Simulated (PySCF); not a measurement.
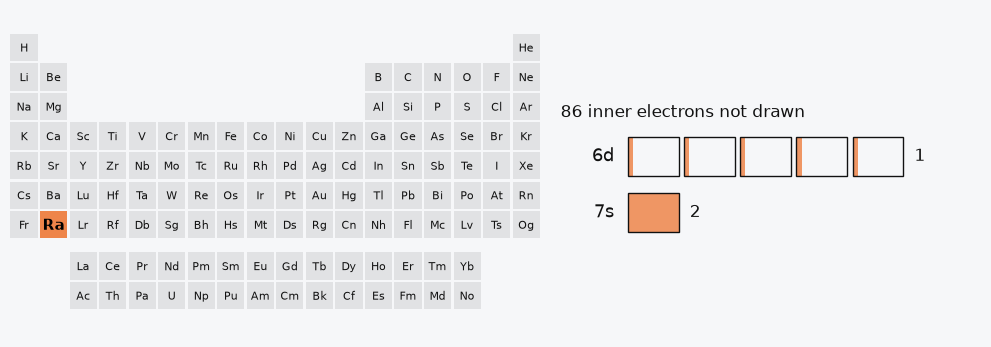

**Figure 1.** Left, the place of radium in the periodic table; right, the outer shells of the nominal configuration: a box for each of the 2l + 1 orbitals, shaded by the share of the shell that is filled, with the electron count at the right.

# Run report: Ra⁻, atomic calculation

System: Ra⁻, configuration 1s2 2s2 2p6 3s2 3p6 3d10 4s2 4p6 4d10 4f14 5s2 5p6 5d10 6s2 6p6 6d1 7s2, multiplicity 2.
Method: unrestricted PBEsol, aug-cc-pVDZ-X2C, spin-free X2C-1e, Gaussian nucleus (PySCF).

Input:
```python
from pyscf import gto, scf, dft, mp, cc
import basis_set_exchange as bse
mol = gto.M(atom="Ra 0 0 0", charge=-1, spin=1, symmetry="D2h",
            basis=gto.basis.parse(bse.get_basis("aug-cc-pVDZ-X2C", elements=["Ra"], fmt="nwchem")),
            nucmod="G")
mf = dft.UKS(mol, xc="PBEsol").sfx2c1e()
mf.irrep_nelec = {'Ag': (13, 13), 'B1g': (4, 3), 'B2g': (3, 3), 'B3g': (3, 3), 'Au': (1, 1), 'B1u': (7, 7), 'B2u': (7, 7), 'B3u': (7, 7)}
mf.kernel()
```

The script is an equivalent of what the driver set up; the driver started from orbitals of its own, so the log can be shorter than this script's would be, and it computed the properties (radii, ⟨L²⟩, response) afterwards. It held the occupations shell by shell, which the script's counts by irreducible representation don't always enforce.

Hardware: 1 CPU thread, shared host.

The program's output (extracts):
```
damping factor = 0
level_shift factor = 0
DIIS = <class 'pyscf.scf.diis.CDIIS'>
diis_start_cycle = 1
diis_space = 10
diis_damp = 0
SCF conv_tol = 1e-09
SCF conv_tol_grad = None
number electrons alpha = 45  beta = 44
XC functionals = PBEsol
    J. P. Perdew, A. Ruzsinszky, G. I. Csonka, O. A. Vydrov, G. E. Scuseria, L. A. Constantin, X. Zhou, and K. Burke.,  Phys. Rev. Lett. 100, 136406 (2008)
    J. P. Perdew, A. Ruzsinszky, G. I. Csonka, O. A. Vydrov, G. E. Scuseria, L. A. Constantin, X. Zhou, and K. Burke.,  Phys. Rev. Lett. 100, 136406 (2008)
cycle= 1 E= -24971.8603720133  delta_E= 0.00479  |g|= 0.0159  |ddm|= 1.98
cycle= 2 E= -24971.8643268442  delta_E= -0.00395  |g|= 0.0425  |ddm|= 1.96
cycle= 3 E= -24971.8650850519  delta_E= -0.000758  |g|= 0.0408  |ddm|= 0.0382
cycle= 4 E= -24971.8714974272  delta_E= -0.00641  |g|= 0.0235  |ddm|= 0.426
cycle= 5 E= -24971.8727871344  delta_E= -0.00129  |g|= 0.017  |ddm|= 0.164
cycle= 6 E= -24971.8739659269  delta_E= -0.00118  |g|= 0.0066  |ddm|= 0.635
cycle= 7 E= -24971.8741811028  delta_E= -0.000215  |g|= 0.000266  |ddm|= 0.159
cycle= 8 E= -24971.8741791215  delta_E= 1.98e-06  |g|= 0.000699  |ddm|= 0.0117
cycle= 9 E= -24971.874181401  delta_E= -2.28e-06  |g|= 0.000158  |ddm|= 0.0137
cycle= 10 E= -24971.8741815224  delta_E= -1.21e-07  |g|= 1.47e-05  |ddm|= 0.00434
cycle= 11 E= -24971.8741815236  delta_E= -1.19e-09  |g|= 9.5e-07  |ddm|= 0.000367
cycle= 12 E= -24971.8741815236  delta_E= 3.64e-12  |g|= 4.56e-08  |ddm|= 2.45e-05
converged SCF energy = -24971.8741815236  <S^2> = 0.76184824  2S+1 = 2.0118134
```

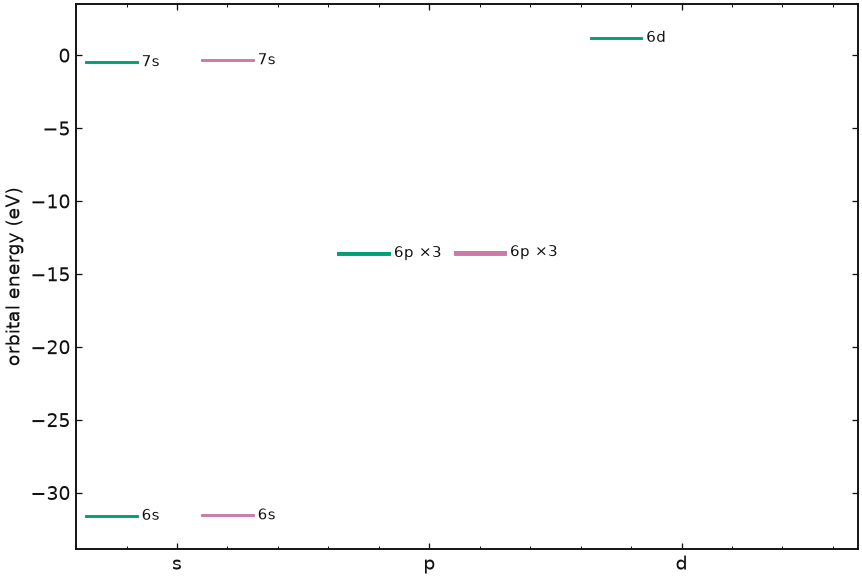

**Figure 2.** Orbital energies of the mean field, from the top down to −31.6 eV, by angular momentum, α spin at the left of each column and β at the right; ×n counts the orbitals under one label. Empty levels that the record names by l alone aren't drawn. The highest filled orbital is 6d α at 1.19 eV, the lowest empty one p α at 1.10 eV. A filled level above zero isn't a property of the atom (see the remarks).

Summary:

- outcome: converged; a filled orbital lies above zero
- total energy: −24971.8742 hartree
- ⟨S²⟩: 0.762
- ⟨L²⟩: 6.05
- SCF iterations: 12
- CPU time: 5.6 s (integrals apart)

Notes:

The highest filled orbital (6d, 1.19 eV) lies above zero. That is common for anions, where the functional's self-interaction leaves the outer electrons unbound; only the finite basis holds them, so such levels depend on it. The driver held the occupations shell by shell, and empty p levels lie below the filled 6d.
